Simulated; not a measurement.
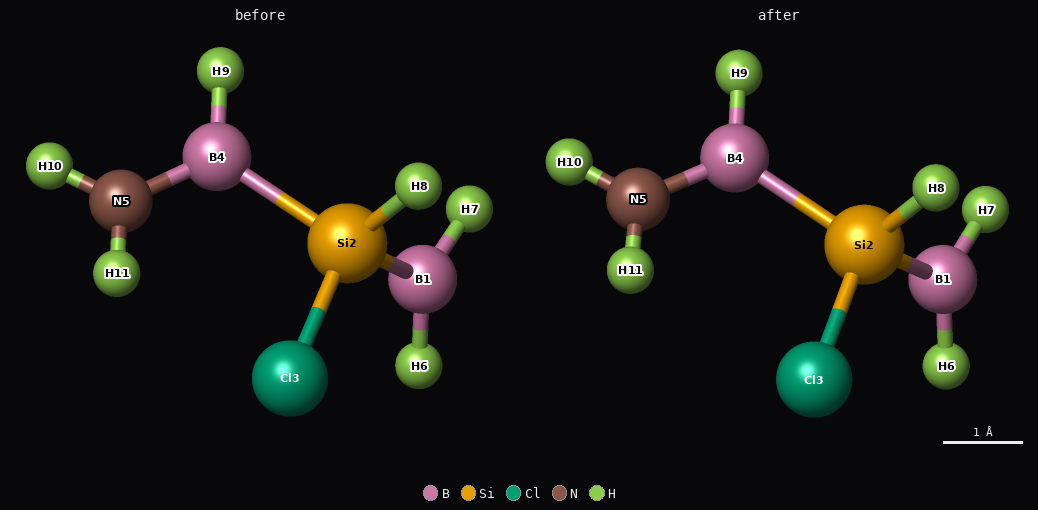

The structure of B$_{2}$SiNH$_{6}$Cl before (left) and after (right) a relaxation, at one scale.

A ball-and-stick model, seen from a free direction.

The start comes from PBE-D4/def2-SVP.

The calculation used RKS PBE0-D4/def2-TZVP.

Input file:
```yaml
crystal:
  periodic: [false, false, false]
  atoms:
    - {symbol: B, position_ang: [-0.198503, 1.844400, 1.259831]}
    - {symbol: Si, position_ang: [-0.575823, -0.061255, 0.806041]}
    - {symbol: Cl, position_ang: [0.678024, -1.423448, 1.858024]}
    - {symbol: B, position_ang: [-0.177923, -0.386687, -1.164114]}
    - {symbol: N, position_ang: [0.827481, -1.306463, -1.441162]}
    - {symbol: H, position_ang: [0.796303, 2.207431, 1.858113]}
    - {symbol: H, position_ang: [-0.963396, 2.694490, 0.837750]}
    - {symbol: H, position_ang: [-1.999677, -0.435597, 1.147653]}
    - {symbol: H, position_ang: [-0.765682, 0.180647, -2.066610]}
    - {symbol: H, position_ang: [1.118972, -1.571780, -2.384466]}
    - {symbol: H, position_ang: [1.325725, -1.798639, -0.690558]}
basis:
  gaussian: {orbitals: def2-TZVP}
hamiltonian: {xc: pbe0, dispersion: d4}
relax: {f_tol: 0.005, max_steps: 150}
```

Run as
```bash
dft run in.yaml --threads 4 --pin off --events-out ev --progress --plain --max-ram 10444MiB
```

### Describe what moved and what it gained.

H6 moves most after the best rigid fit: 0.12 Å. By element the largest moves are H 0.12 Å, Cl 0.07 Å, Si 0.04 Å, N 0.04 Å, B 0.03 Å. Near-neighbour distances that change, for instance: Si2–Cl3 2.129 → 2.093 Å, B1–H6 1.216 → 1.194 Å, B1–H7 1.219 → 1.197 Å, Si2–H8 1.511 → 1.492 Å. Bond angles that change, for instance: B1–Si2–H8 111.3° → 109.2°. The energy falls by 4.78 kJ/mol in 10 accepted moves (12 points after the start). The largest force component goes from 0.62 to 0.0022 eV/Å. The line search rejected the trial steps at points 10, 11 of the run, counted from 0.

Timing: a run of the PBE0-D4/def2-TZVP relaxation behind this (11 atoms in its input) needed 37 s on 4 threads of Intel Xeon at 2.8 GHz. The host was shared, so the time is rough. The program was a development build.
